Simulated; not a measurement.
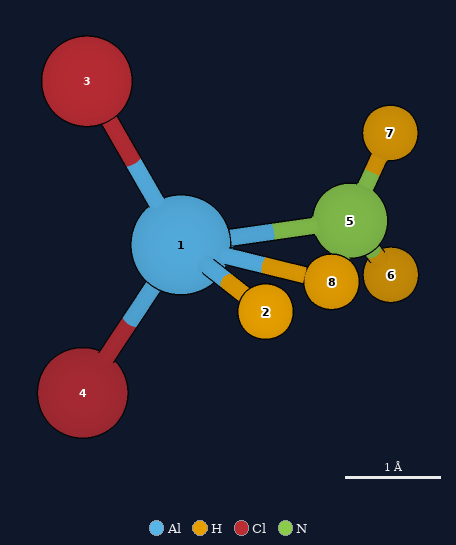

Figure 1. The input geometry (ball-and-stick view, seen at an oblique angle; atoms are numbered from 1 in the order of the input). Sticks mark near contacts.

## Run report: AlNH$_{4}$Cl$_{2}$, molecular dynamics (part 1 of 4)

The run: molecular dynamics of AlNH$_{4}$Cl$_{2}$. Method and program: RKS PBE0/6-31G*.

It belongs to a series of runs on one base structure; here: dynamics from the highest image of the converged band. Figures and captions count atoms from 1; the log counts them from 0 in places.

## The input
```yaml
crystal:
  periodic: [false, false, false]
  atoms:
    - { symbol: Al, position_ang: [0.056179, -0.429271, -0.068594] }
    - { symbol: H, position_ang: [-0.160063, 0.075569, 1.640994] }
    - { symbol: Cl, position_ang: [1.925205, 0.282295, -0.7095] }
    - { symbol: Cl, position_ang: [-1.711695, 0.031503, -1.102953] }
    - { symbol: "N", position_ang: [0.087519, -2.079603, 0.819014] }
    - { symbol: H, position_ang: [-0.69773, -2.722232, 0.777733] }
    - { symbol: H, position_ang: [0.955277, -2.594595, 0.934485] }
    - { symbol: H, position_ang: [-0.086689, -0.909765, 1.661521] }
basis:
  gaussian: { orbitals: "6-31G*" }
hamiltonian:
  xc: pbe0
md:
  timestep: 0.5
  n_steps: 195
  ensemble: nve
  temperature: 300.0
  initial_velocities: maxwell_boltzmann
  seed: 5383
```

Machine: 1 thread of Arm Neoverse V1, 24 GiB of memory available, shared host.

Launched with:
```bash
dft run input.yaml --threads 1 --pin off --max-ram 2048MiB --backend cpu --events-out ev --progress --plain --runs-dir out
```

## Output
```
Engine: dft, aarch64-unknown-linux-gnu
Functional definition: PBE0
  parameter a = 0.25
  parameter kappa = 0.804
  parameter beta = 0.06672455060314922
  exchange = (1 - a)*pbe_x(kappa = kappa, mu = beta*pi^2/3) + a*exact_x
  correlation = pbe_c(beta = beta)
845 factors; integrals over basis functions are off by at most 5.4e-4 eV
mean field evaluation 1: about -33181.2953 eV, gradient 5.0e1 eV
mean field evaluation 2: about -33174.5846 eV, gradient 7.1e1 eV
mean field evaluation 4: about -33186.2195 eV, gradient 2.1e0 eV
mean field evaluation 8: about -33186.2481 eV, gradient 8.5e-2 eV
mean field -33186.24808734 eV, -1219.5721227628 hartree, gradient 2.3e-5 eV, S^2 0.000000; 0 other end points of the search recorded, 0 dependent functions left out
the calculation of the forces begins
reference -33186.24811725 eV, -1219.5721238621 hartree; 29, 29 occupied and 51, 51 virtual orbitals, 845 factors
md step     0: t =     0.00 fs  T =   300.0 K  F+E_penalty+E_count = -33186.24808734 eV  E_kin = 0.232668 eV  conserved = -33186.01541934 eV  (25 SCF iters)
these checks for a lower state are left out or cut short: starts, cluster_reference, orbital_swaps, neighbouring_geometries, increment
845 factors; integrals over basis functions are off by at most 5.5e-4 eV
mean field evaluation 16: about -33186.2148 eV, gradient 1.0e0 eV
mean field -33186.23570183 eV, -1219.5716676038 hartree, gradient 6.9e-6 eV, S^2 0.000000; 0 other end points of the search recorded, 0 dependent functions left out
the calculation of the forces begins
reference -33186.23573176 eV, -1219.5716687037 hartree; 29, 29 occupied and 51, 51 virtual orbitals, 845 factors
md step     1: t =     0.50 fs  T =   284.6 K  F+E_penalty+E_count = -33186.23570183 eV  E_kin = 0.220734 eV  conserved = -33186.01496758 eV  (28 SCF iters)
[... from here on the SCF iterations and repeated set-up lines of each step are left out, up to the last step ...]
md step     2: t =     1.00 fs  T =   245.0 K  F+E_penalty+E_count = -33186.20417131 eV  E_kin = 0.190021 eV  conserved = -33186.01415069 eV  (28 SCF iters)
md step     3: t =     1.50 fs  T =   196.7 K  F+E_penalty+E_count = -33186.16586539 eV  E_kin = 0.152550 eV  conserved = -33186.01331560 eV  (28 SCF iters)
md step     4: t =     2.00 fs  T =   156.0 K  F+E_penalty+E_count = -33186.13372487 eV  E_kin = 0.120985 eV  conserved = -33186.01274027 eV  (23 SCF iters)
md step     5: t =     2.50 fs  T =   134.4 K  F+E_penalty+E_count = -33186.11678985 eV  E_kin = 0.104217 eV  conserved = -33186.01257249 eV  (23 SCF iters)
md step     6: t =     3.00 fs  T =   135.3 K  F+E_penalty+E_count = -33186.11776482 eV  E_kin = 0.104956 eV  conserved = -33186.01280879 eV  (23 SCF iters)
md step     7: t =     3.50 fs  T =   154.3 K  F+E_penalty+E_count = -33186.13297999 eV  E_kin = 0.119650 eV  conserved = -33186.01333011 eV  (28 SCF iters)
md step     8: t =     4.00 fs  T =   180.9 K  F+E_penalty+E_count = -33186.15423641 eV  E_kin = 0.140269 eV  conserved = -33186.01396760 eV  (28 SCF iters)
md step     9: t =     4.50 fs  T =   202.5 K  F+E_penalty+E_count = -33186.17157245 eV  E_kin = 0.157038 eV  conserved = -33186.01453418 eV  (28 SCF iters)
md step    10: t =     5.00 fs  T =   208.4 K  F+E_penalty+E_count = -33186.17641200 eV  E_kin = 0.161600 eV  conserved = -33186.01481182 eV  (28 SCF iters)
md step    11: t =     5.50 fs  T =   194.1 K  F+E_penalty+E_count = -33186.16510338 eV  E_kin = 0.150531 eV  conserved = -33186.01457195 eV  (28 SCF iters)
md step    12: t =     6.00 fs  T =   165.7 K  F+E_penalty+E_count = -33186.14227734 eV  E_kin = 0.128543 eV  conserved = -33186.01373434 eV  (28 SCF iters)
md step    13: t =     6.50 fs  T =   140.5 K  F+E_penalty+E_count = -33186.12157010 eV  E_kin = 0.108964 eV  conserved = -33186.01260632 eV  (28 SCF iters)
md step    14: t =     7.00 fs  T =   140.1 K  F+E_penalty+E_count = -33186.12050092 eV  E_kin = 0.108631 eV  conserved = -33186.01186982 eV  (28 SCF iters)
md step    15: t =     7.50 fs  T =   178.1 K  F+E_penalty+E_count = -33186.15023043 eV  E_kin = 0.138161 eV  conserved = -33186.01206935 eV  (28 SCF iters)
md step    16: t =     8.00 fs  T =   251.0 K  F+E_penalty+E_count = -33186.20770609 eV  E_kin = 0.194650 eV  conserved = -33186.01305576 eV  (28 SCF iters)
md step    17: t =     8.50 fs  T =   340.1 K  F+E_penalty+E_count = -33186.27788706 eV  E_kin = 0.263775 eV  conserved = -33186.01411245 eV  (28 SCF iters)
md step    18: t =     9.00 fs  T =   425.1 K  F+E_penalty+E_count = -33186.34429550 eV  E_kin = 0.329692 eV  conserved = -33186.01460347 eV  (26 SCF iters)
md step    19: t =     9.50 fs  T =   495.6 K  F+E_penalty+E_count = -33186.39878131 eV  E_kin = 0.384404 eV  conserved = -33186.01437712 eV  (28 SCF iters)
md step    20: t =    10.00 fs  T =   555.3 K  F+E_penalty+E_count = -33186.44433740 eV  E_kin = 0.430634 eV  conserved = -33186.01370379 eV  (28 SCF iters)
md step    21: t =    10.50 fs  T =   616.8 K  F+E_penalty+E_count = -33186.49139304 eV  E_kin = 0.478336 eV  conserved = -33186.01305685 eV  (28 SCF iters)
md step    22: t =    11.00 fs  T =   693.4 K  F+E_penalty+E_count = -33186.55074842 eV  E_kin = 0.537803 eV  conserved = -33186.01294585 eV  (28 SCF iters)
md step    23: t =    11.50 fs  T =   789.3 K  F+E_penalty+E_count = -33186.62592569 eV  E_kin = 0.612164 eV  conserved = -33186.01376176 eV  (28 SCF iters)
md step    24: t =    12.00 fs  T =   892.3 K  F+E_penalty+E_count = -33186.70756184 eV  E_kin = 0.692031 eV  conserved = -33186.01553064 eV  (27 SCF iters)
md step    25: t =    12.50 fs  T =   974.8 K  F+E_penalty+E_count = -33186.77358838 eV  E_kin = 0.756019 eV  conserved = -33186.01756908 eV  (27 SCF iters)
md step    26: t =    13.00 fs  T =  1007.6 K  F+E_penalty+E_count = -33186.79983435 eV  E_kin = 0.781470 eV  conserved = -33186.01836453 eV  (27 SCF iters)
md step    27: t =    13.50 fs  T =   986.3 K  F+E_penalty+E_count = -33186.78145012 eV  E_kin = 0.764912 eV  conserved = -33186.01653794 eV  (28 SCF iters)
md step    28: t =    14.00 fs  T =   950.0 K  F+E_penalty+E_count = -33186.74986680 eV  E_kin = 0.736760 eV  conserved = -33186.01310698 eV  (28 SCF iters)
md step    29: t =    14.50 fs  T =   959.3 K  F+E_penalty+E_count = -33186.75567457 eV  E_kin = 0.743958 eV  conserved = -33186.01171672 eV  (27 SCF iters)
md step    30: t =    15.00 fs  T =  1038.0 K  F+E_penalty+E_count = -33186.81905017 eV  E_kin = 0.805052 eV  conserved = -33186.01399828 eV  (27 SCF iters)
md step    31: t =    15.50 fs  T =  1149.6 K  F+E_penalty+E_count = -33186.90864748 eV  E_kin = 0.891557 eV  conserved = -33186.01709072 eV  (28 SCF iters)
md step    32: t =    16.00 fs  T =  1239.1 K  F+E_penalty+E_count = -33186.97914002 eV  E_kin = 0.960961 eV  conserved = -33186.01817917 eV  (27 SCF iters)
md step    33: t =    16.50 fs  T =  1280.5 K  F+E_penalty+E_count = -33187.01067430 eV  E_kin = 0.993101 eV  conserved = -33186.01757349 eV  (27 SCF iters)
md step    34: t =    17.00 fs  T =  1277.9 K  F+E_penalty+E_count = -33187.00781362 eV  E_kin = 0.991097 eV  conserved = -33186.01671693 eV  (27 SCF iters)
md step    35: t =    17.50 fs  T =  1243.8 K  F+E_penalty+E_count = -33186.98074031 eV  E_kin = 0.964608 eV  conserved = -33186.01613198 eV  (27 SCF iters)
md step    36: t =    18.00 fs  T =  1188.5 K  F+E_penalty+E_count = -33186.93727883 eV  E_kin = 0.921745 eV  conserved = -33186.01553412 eV  (27 SCF iters)
md step    37: t =    18.50 fs  T =  1123.7 K  F+E_penalty+E_count = -33186.88619321 eV  E_kin = 0.871530 eV  conserved = -33186.01466354 eV  (25 SCF iters)
md step    38: t =    19.00 fs  T =  1066.4 K  F+E_penalty+E_count = -33186.84067463 eV  E_kin = 0.827065 eV  conserved = -33186.01360965 eV  (27 SCF iters)
md step    39: t =    19.50 fs  T =  1037.0 K  F+E_penalty+E_count = -33186.81690534 eV  E_kin = 0.804219 eV  conserved = -33186.01268644 eV  (28 SCF iters)
md step    40: t =    20.00 fs  T =  1053.3 K  F+E_penalty+E_count = -33186.82917161 eV  E_kin = 0.816935 eV  conserved = -33186.01223640 eV  (28 SCF iters)
md step    41: t =    20.50 fs  T =  1124.3 K  F+E_penalty+E_count = -33186.88444793 eV  E_kin = 0.871925 eV  conserved = -33186.01252300 eV  (28 SCF iters)
md step    42: t =    21.00 fs  T =  1243.7 K  F+E_penalty+E_count = -33186.97826759 eV  E_kin = 0.964567 eV  conserved = -33186.01370042 eV  (28 SCF iters)
md step    43: t =    21.50 fs  T =  1388.3 K  F+E_penalty+E_count = -33187.09253632 eV  E_kin = 1.076742 eV  conserved = -33186.01579458 eV  (28 SCF iters)
md step    44: t =    22.00 fs  T =  1518.0 K  F+E_penalty+E_count = -33187.19582629 eV  E_kin = 1.177269 eV  conserved = -33186.01855709 eV  (27 SCF iters)
md step    45: t =    22.50 fs  T =  1582.7 K  F+E_penalty+E_count = -33187.24854244 eV  E_kin = 1.227470 eV  conserved = -33186.02107237 eV  (28 SCF iters)
md step    46: t =    23.00 fs  T =  1543.3 K  F+E_penalty+E_count = -33187.21835891 eV  E_kin = 1.196916 eV  conserved = -33186.02144265 eV  (27 SCF iters)
md step    47: t =    23.50 fs  T =  1406.1 K  F+E_penalty+E_count = -33187.10838182 eV  E_kin = 1.090504 eV  conserved = -33186.01787792 eV  (28 SCF iters)
md step    48: t =    24.00 fs  T =  1246.6 K  F+E_penalty+E_count = -33186.97888661 eV  E_kin = 0.966835 eV  conserved = -33186.01205174 eV  (28 SCF iters)
md step    49: t =    24.50 fs  T =  1170.5 K  F+E_penalty+E_count = -33186.91751200 eV  E_kin = 0.907764 eV  conserved = -33186.00974818 eV  (28 SCF iters)
md step    50: t =    25.00 fs  T =  1217.9 K  F+E_penalty+E_count = -33186.95795728 eV  E_kin = 0.944533 eV  conserved = -33186.01342381 eV  (28 SCF iters)
md step    51: t =    25.50 fs  T =  1326.6 K  F+E_penalty+E_count = -33187.04714894 eV  E_kin = 1.028872 eV  conserved = -33186.01827649 eV  (27 SCF iters)
md step    52: t =    26.00 fs  T =  1405.3 K  F+E_penalty+E_count = -33187.10975365 eV  E_kin = 1.089884 eV  conserved = -33186.01987010 eV  (27 SCF iters)
md step    53: t =    26.50 fs  T =  1411.4 K  F+E_penalty+E_count = -33187.11331742 eV  E_kin = 1.094633 eV  conserved = -33186.01868483 eV  (28 SCF iters)
md step    54: t =    27.00 fs  T =  1354.9 K  F+E_penalty+E_count = -33187.06774274 eV  E_kin = 1.050841 eV  conserved = -33186.01690163 eV  (28 SCF iters)
md step    55: t =    27.50 fs  T =  1264.2 K  F+E_penalty+E_count = -33186.99599240 eV  E_kin = 0.980473 eV  conserved = -33186.01551972 eV  (28 SCF iters)
md step    56: t =    28.00 fs  T =  1164.9 K  F+E_penalty+E_count = -33186.91791163 eV  E_kin = 0.903466 eV  conserved = -33186.01444544 eV  (25 SCF iters)
md step    57: t =    28.50 fs  T =  1078.3 K  F+E_penalty+E_count = -33186.84971086 eV  E_kin = 0.836263 eV  conserved = -33186.01344753 eV  (28 SCF iters)
md step    58: t =    29.00 fs  T =  1023.7 K  F+E_penalty+E_count = -33186.80652909 eV  E_kin = 0.793954 eV  conserved = -33186.01257487 eV  (28 SCF iters)
md step    59: t =    29.50 fs  T =  1017.9 K  F+E_penalty+E_count = -33186.80150198 eV  E_kin = 0.789431 eV  conserved = -33186.01207089 eV  (28 SCF iters)
md step    60: t =    30.00 fs  T =  1070.0 K  F+E_penalty+E_count = -33186.84203801 eV  E_kin = 0.829848 eV  conserved = -33186.01219006 eV  (28 SCF iters)
md step    61: t =    30.50 fs  T =  1177.0 K  F+E_penalty+E_count = -33186.92590561 eV  E_kin = 0.912796 eV  conserved = -33186.01310963 eV  (28 SCF iters)
md step    62: t =    31.00 fs  T =  1320.0 K  F+E_penalty+E_count = -33187.03863353 eV  E_kin = 1.023732 eV  conserved = -33186.01490191 eV  (28 SCF iters)
md step    63: t =    31.50 fs  T =  1464.1 K  F+E_penalty+E_count = -33187.15292619 eV  E_kin = 1.135506 eV  conserved = -33186.01742000 eV  (28 SCF iters)
md step    64: t =    32.00 fs  T =  1562.8 K  F+E_penalty+E_count = -33187.23204408 eV  E_kin = 1.212076 eV  conserved = -33186.01996790 eV  (28 SCF iters)
md step    65: t =    32.50 fs  T =  1574.1 K  F+E_penalty+E_count = -33187.24179109 eV  E_kin = 1.220819 eV  conserved = -33186.02097164 eV  (27 SCF iters)
md step    66: t =    33.00 fs  T =  1490.0 K  F+E_penalty+E_count = -33187.17427750 eV  E_kin = 1.155579 eV  conserved = -33186.01869878 eV  (28 SCF iters)
md step    67: t =    33.50 fs  T =  1362.0 K  F+E_penalty+E_count = -33187.07022331 eV  E_kin = 1.056292 eV  conserved = -33186.01393149 eV  (28 SCF iters)
md step    68: t =    34.00 fs  T =  1278.5 K  F+E_penalty+E_count = -33187.00276057 eV  E_kin = 0.991533 eV  conserved = -33186.01122775 eV  (28 SCF iters)
md step    69: t =    34.50 fs  T =  1288.0 K  F+E_penalty+E_count = -33187.01238214 eV  E_kin = 0.998884 eV  conserved = -33186.01349816 eV  (28 SCF iters)
md step    70: t =    35.00 fs  T =  1354.2 K  F+E_penalty+E_count = -33187.06766383 eV  E_kin = 1.050233 eV  conserved = -33186.01743101 eV  (27 SCF iters)
md step    71: t =    35.50 fs  T =  1405.6 K  F+E_penalty+E_count = -33187.10907561 eV  E_kin = 1.090138 eV  conserved = -33186.01893736 eV  (27 SCF iters)
md step    72: t =    36.00 fs  T =  1404.4 K  F+E_penalty+E_count = -33187.10729928 eV  E_kin = 1.089214 eV  conserved = -33186.01808560 eV  (27 SCF iters)
md step    73: t =    36.50 fs  T =  1355.2 K  F+E_penalty+E_count = -33187.06775761 eV  E_kin = 1.051024 eV  conserved = -33186.01673348 eV  (27 SCF iters)
md step    74: t =    37.00 fs  T =  1278.0 K  F+E_penalty+E_count = -33187.00674443 eV  E_kin = 0.991132 eV  conserved = -33186.01561279 eV  (27 SCF iters)
md step    75: t =    37.50 fs  T =  1192.9 K  F+E_penalty+E_count = -33186.93963534 eV  E_kin = 0.925128 eV  conserved = -33186.01450740 eV  (25 SCF iters)
md step    76: t =    38.00 fs  T =  1120.4 K  F+E_penalty+E_count = -33186.88232096 eV  E_kin = 0.868966 eV  conserved = -33186.01335526 eV  (28 SCF iters)
md step    77: t =    38.50 fs  T =  1081.9 K  F+E_penalty+E_count = -33186.85153690 eV  E_kin = 0.839065 eV  conserved = -33186.01247155 eV  (28 SCF iters)
md step    78: t =    39.00 fs  T =  1093.4 K  F+E_penalty+E_count = -33186.86017442 eV  E_kin = 0.847995 eV  conserved = -33186.01217896 eV  (28 SCF iters)
md step    79: t =    39.50 fs  T =  1160.1 K  F+E_penalty+E_count = -33186.91230869 eV  E_kin = 0.899722 eV  conserved = -33186.01258624 eV  (28 SCF iters)
md step    80: t =    40.00 fs  T =  1273.4 K  F+E_penalty+E_count = -33187.00128618 eV  E_kin = 0.987616 eV  conserved = -33186.01367014 eV  (28 SCF iters)
md step    81: t =    40.50 fs  T =  1411.5 K  F+E_penalty+E_count = -33187.11007387 eV  E_kin = 1.094688 eV  conserved = -33186.01538577 eV  (28 SCF iters)
md step    82: t =    41.00 fs  T =  1540.7 K  F+E_penalty+E_count = -33187.21250254 eV  E_kin = 1.194943 eV  conserved = -33186.01755962 eV  (28 SCF iters)
md step    83: t =    41.50 fs  T =  1621.5 K  F+E_penalty+E_count = -33187.27708383 eV  E_kin = 1.257558 eV  conserved = -33186.01952615 eV  (28 SCF iters)
md step    84: t =    42.00 fs  T =  1622.5 K  F+E_penalty+E_count = -33187.27826532 eV  E_kin = 1.258368 eV  conserved = -33186.01989686 eV  (28 SCF iters)
md step    85: t =    42.50 fs  T =  1546.7 K  F+E_penalty+E_count = -33187.21694949 eV  E_kin = 1.199538 eV  conserved = -33186.01741190 eV  (28 SCF iters)
md step    86: t =    43.00 fs  T =  1447.4 K  F+E_penalty+E_count = -33187.13579613 eV  E_kin = 1.122530 eV  conserved = -33186.01326573 eV  (28 SCF iters)
md step    87: t =    43.50 fs  T =  1400.8 K  F+E_penalty+E_count = -33187.09792129 eV  E_kin = 1.086391 eV  conserved = -33186.01152983 eV  (28 SCF iters)
md step    88: t =    44.00 fs  T =  1437.5 K  F+E_penalty+E_count = -33187.12902136 eV  E_kin = 1.114839 eV  conserved = -33186.01418232 eV  (28 SCF iters)
md step    89: t =    44.50 fs  T =  1512.1 K  F+E_penalty+E_count = -33187.19071304 eV  E_kin = 1.172712 eV  conserved = -33186.01800080 eV  (28 SCF iters)
md step    90: t =    45.00 fs  T =  1553.5 K  F+E_penalty+E_count = -33187.22424800 eV  E_kin = 1.204805 eV  conserved = -33186.01944337 eV  (28 SCF iters)
md step    91: t =    45.50 fs  T =  1526.0 K  F+E_penalty+E_count = -33187.20200192 eV  E_kin = 1.183501 eV  conserved = -33186.01850103 eV  (27 SCF iters)
md step    92: t =    46.00 fs  T =  1438.2 K  F+E_penalty+E_count = -33187.13218852 eV  E_kin = 1.115384 eV  conserved = -33186.01680432 eV  (27 SCF iters)
md step    93: t =    46.50 fs  T =  1317.9 K  F+E_penalty+E_count = -33187.03735179 eV  E_kin = 1.022078 eV  conserved = -33186.01527421 eV  (24 SCF iters)
md step    94: t =    47.00 fs  T =  1193.6 K  F+E_penalty+E_count = -33186.93974454 eV  E_kin = 0.925712 eV  conserved = -33186.01403215 eV  (28 SCF iters)
md step    95: t =    47.50 fs  T =  1089.3 K  F+E_penalty+E_count = -33186.85790048 eV  E_kin = 0.844810 eV  conserved = -33186.01309052 eV  (28 SCF iters)
md step    96: t =    48.00 fs  T =  1022.8 K  F+E_penalty+E_count = -33186.80580002 eV  E_kin = 0.793249 eV  conserved = -33186.01255055 eV  (28 SCF iters)
md step    97: t =    48.50 fs  T =  1004.2 K  F+E_penalty+E_count = -33186.79129314 eV  E_kin = 0.778825 eV  conserved = -33186.01246837 eV  (28 SCF iters)
md step    98: t =    49.00 fs  T =  1034.5 K  F+E_penalty+E_count = -33186.81516732 eV  E_kin = 0.802336 eV  conserved = -33186.01283120 eV  (28 SCF iters)
md step    99: t =    49.50 fs  T =  1105.8 K  F+E_penalty+E_count = -33186.87126143 eV  E_kin = 0.857620 eV  conserved = -33186.01364156 eV  (28 SCF iters)
md step   100: t =    50.00 fs  T =  1201.3 K  F+E_penalty+E_count = -33186.94658231 eV  E_kin = 0.931656 eV  conserved = -33186.01492620 eV  (28 SCF iters)
md step   101: t =    50.50 fs  T =  1295.7 K  F+E_penalty+E_count = -33187.02143966 eV  E_kin = 1.004871 eV  conserved = -33186.01656831 eV  (28 SCF iters)
md step   102: t =    51.00 fs  T =  1359.0 K  F+E_penalty+E_count = -33187.07204710 eV  E_kin = 1.054011 eV  conserved = -33186.01803659 eV  (28 SCF iters)
md step   103: t =    51.50 fs  T =  1367.9 K  F+E_penalty+E_count = -33187.07921294 eV  E_kin = 1.060892 eV  conserved = -33186.01832049 eV  (28 SCF iters)
md step   104: t =    52.00 fs  T =  1323.4 K  F+E_penalty+E_count = -33187.04299888 eV  E_kin = 1.026340 eV  conserved = -33186.01665888 eV  (28 SCF iters)
md step   105: t =    52.50 fs  T =  1260.6 K  F+E_penalty+E_count = -33186.99171508 eV  E_kin = 0.977690 eV  conserved = -33186.01402491 eV  (28 SCF iters)
```

Run time: the PBE0/6-31G* dynamics run behind this (8 atoms in its input) took 14 min (wall time) on one thread of Arm Neoverse V1. The machine was shared with other jobs. The program was a development build.
